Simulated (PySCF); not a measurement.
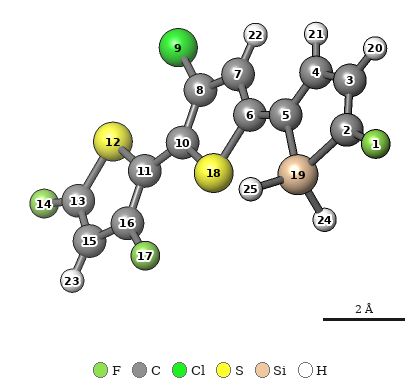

**Figure 1.** The input geometry (ball-and-stick view, seen at a tilt; atoms are numbered from 1 in the order of the input). Bond lengths as drawn: C–C 1.34 to 1.44 Å, C–Cl 1.72 Å, C–F 1.33 to 1.34 Å, C–H 1.07 to 1.08 Å, C–S 1.73 to 1.75 Å, C–Si 1.90 Å and H–Si 1.46 Å.

**C₁₂H₆ClF₃S₂Si: NMR shielding calculation**

System: C₁₂H₆ClF₃S₂Si, SMILES FC1=CC=C(c2cc(Cl)c(-c3sc(F)cc3F)s2)[SiH2]1.
Method: GIAO KT3/6-31G* NMR shielding, non-relativistic, gas phase (PySCF 2.14.0).

The geometry comes from this level: GFN2-xTB. Figures and captions count atoms from 1; the log counts them from 0 in places.

Input file
```
{"job": {"xc": "KT3", "basis": "6-31G*", "kind": "nmr", "pop": false}, "charge": 0, "multiplicity": 1}
F     -5.925445     0.668076    -1.202354
C     -4.732750     0.577546    -0.588018
C     -4.600158     0.718156     0.740399
C     -3.249371     0.590627     1.225376
C     -2.284039     0.347717     0.300687
C     -0.899296     0.191634     0.586694
C     -0.231453     0.241977     1.790085
C      1.146779     0.038173     1.661149
Cl     2.223741     0.048445     2.997988
C      1.572072    -0.172650     0.362976
C      2.891965    -0.408610    -0.116566
S      4.278807    -0.475855     0.940787
C      5.316068    -0.773561    -0.410605
F      6.621869    -0.928984    -0.216537
C      4.671288    -0.823204    -1.603526
C      3.292243    -0.613612    -1.417553
F      2.431201    -0.614805    -2.445652
S      0.210463    -0.114083    -0.718437
Si    -3.061757     0.248280    -1.427995
H     -5.418381     0.911371     1.416325
H     -3.055280     0.690303     2.282351
H     -0.707953     0.418835     2.735704
H      5.135593    -0.996052    -2.555363
H     -2.984403    -1.082857    -2.020208
H     -2.652737     1.337277    -2.308572
```

The first line tells a small driver script what to run in PySCF; the rest is the geometry in Å.

Command:
```bash
OMP_NUM_THREADS=1 python <driver script> task.json out
```

The program's output
```
coarse grid: 26512 points
cycle   1  E = -2328.6166428223  dE =  3.485e+00  |g| = 1.042e+00  |ddm| = 6.065e+00
cycle   2  E = -2328.0682802264  dE =  5.484e-01  |g| = 1.885e+00  |ddm| = 2.891e+00
cycle   3  E = -2328.7522545728  dE = -6.840e-01  |g| = 4.618e-01  |ddm| = 2.449e+00
cycle   4  E = -2328.8181842992  dE = -6.593e-02  |g| = 2.070e-01  |ddm| = 1.009e+00
cycle   5  E = -2328.8300648325  dE = -1.188e-02  |g| = 8.603e-02  |ddm| = 3.766e-01
cycle   6  E = -2328.8313770022  dE = -1.312e-03  |g| = 5.214e-02  |ddm| = 1.705e-01
cycle   7  E = -2328.8322201617  dE = -8.432e-04  |g| = 1.497e-02  |ddm| = 8.794e-02
cycle   8  E = -2328.8322775200  dE = -5.736e-05  |g| = 5.580e-03  |ddm| = 2.339e-02
cycle   9  E = -2328.8322848672  dE = -7.347e-06  |g| = 2.159e-03  |ddm| = 8.305e-03
final grid: 248704 points
cycle  10  E = -2328.5292172513  dE = -1.568e-04  |g| = 2.646e-02  |ddm| = 9.550e-02
cycle  11  E = -2328.5286148381  dE =  6.024e-04  |g| = 5.618e-02  |ddm| = 9.258e-02
cycle  12  E = -2328.5293028235  dE = -6.880e-04  |g| = 1.327e-02  |ddm| = 7.787e-02
cycle  13  E = -2328.5293631151  dE = -6.029e-05  |g| = 2.058e-03  |ddm| = 2.018e-02
cycle  14  E = -2328.5293640983  dE = -9.832e-07  |g| = 7.491e-04  |ddm| = 3.152e-03
cycle  15  E = -2328.5293642472  dE = -1.489e-07  |g| = 2.872e-04  |ddm| = 1.278e-03
cycle  16  E = -2328.5293642700  dE = -2.287e-08  |g| = 1.000e-04  |ddm| = 4.819e-04
cycle  17  E = -2328.5293642727  dE = -2.622e-09  |g| = 3.863e-05  |ddm| = 1.782e-04
cycle  18  E = -2328.5293642731  dE = -4.420e-10  |g| = 9.286e-06  |ddm| = 6.148e-05
```

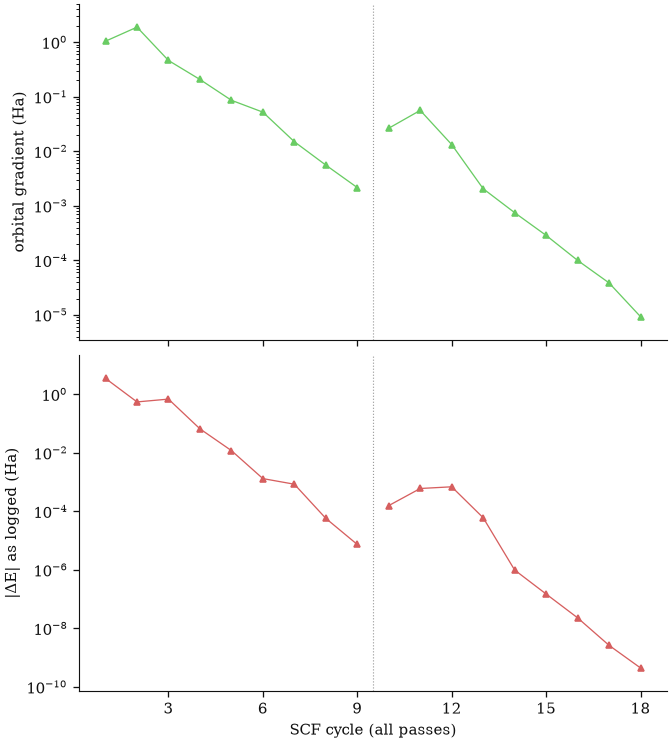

**Figure 2.** Convergence of the self-consistent field: orbital gradient and size of the energy change against the SCF cycle. The dotted line marks the change from a coarse to the final integration grid. The first 9 cycles use a coarse grid, the final grid takes over at cycle 10, and the field converges after 18 cycles in all.

```
converged SCF energy = -2328.5293642731

GIAO shielding tensors (ppm)
atom      isotropic    diamagn.    paramagn.     s11        s22        s33       span
  0 F      277.087     462.164    -185.076    170.734    221.573    438.955    268.220
  1 C       35.646     268.299    -232.653    -23.487     59.523     70.903     94.390
  2 C       81.075     253.215    -172.140      1.955     93.395    147.875    145.921
  3 C       74.286     260.204    -185.918     -0.725     71.326    152.257    152.983
  4 C       85.357     256.751    -171.394     18.847     82.183    155.041    136.193
  5 C       66.223     267.187    -200.964     11.257     53.751    133.662    122.404
  6 C       88.212     261.095    -172.883     36.248     77.299    151.088    114.840
  7 C       81.660     264.456    -182.796     40.202     96.339    108.438     68.236
  8 Cl     749.907    1147.177    -397.269    562.874    772.275    914.573    351.699
  9 C       80.478     270.713    -190.235     32.101     71.338    137.994    105.893
 10 C       94.678     262.159    -167.481     48.681     97.715    137.639     88.957
 11 S      403.540    1056.268    -652.728    309.669    436.057    464.893    155.224
 12 C       41.510     273.340    -231.830    -10.850     54.850     80.531     91.382
 13 F      296.756     461.349    -164.594    221.893    271.792    396.582    174.689
 14 C      106.494     259.373    -152.879     61.300     96.501    161.683    100.383
 15 C       57.446     249.431    -191.985     26.155     59.426     86.757     60.602
 16 F      302.749     486.461    -183.712    206.971    299.174    402.100    195.129
 17 S      350.367    1066.723    -716.356    236.244    398.923    415.935    179.691
 18 Si     450.667     885.518    -434.851    428.752    438.253    484.997     56.244
 19 H       26.667      24.882       1.785     25.211     25.568     29.222      4.012
 20 H       25.930      34.238      -8.308     23.181     24.842     29.767      6.585
 21 H       26.080      34.672      -8.592     21.125     27.098     30.017      8.892
 22 H       26.815      26.831      -0.017     23.336     27.289     29.818      6.482
 23 H       27.749      32.032      -4.283     24.054     27.176     32.018      7.963
 24 H       27.748      32.036      -4.289     24.051     27.178     32.015      7.964
```

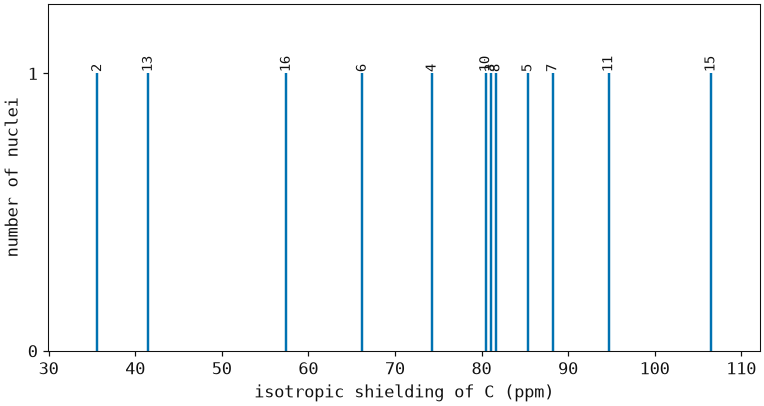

**Figure 3.** Isotropic shieldings of the carbon nuclei in this fixed geometry, labelled by atom number; shielding grows to the right, so chemical shift grows to the left. The least shielded is C2 (35.6 ppm), the most shielded C15 (106.5 ppm).

Key numbers

- outcome: converged
- total energy: −2328.529364 hartree
- HOMO: −4.49 eV
- LUMO: −2.70 eV
- dipole moment: 0.27 D
- isotropic shielding, F: 277.1 to 302.7 ppm
- isotropic shielding, C: 35.6 to 106.5 ppm
- isotropic shielding, Cl: 749.9 ppm
- isotropic shielding, S: 350.4 to 403.5 ppm
- isotropic shielding, Si: 450.7 ppm
- hardware: 1 CPU thread, shared host
- wall time: 3.1 min
- peak memory: 1.5 GiB

Hardware: one thread of Arm Neoverse V1. The machine was shared with other jobs.
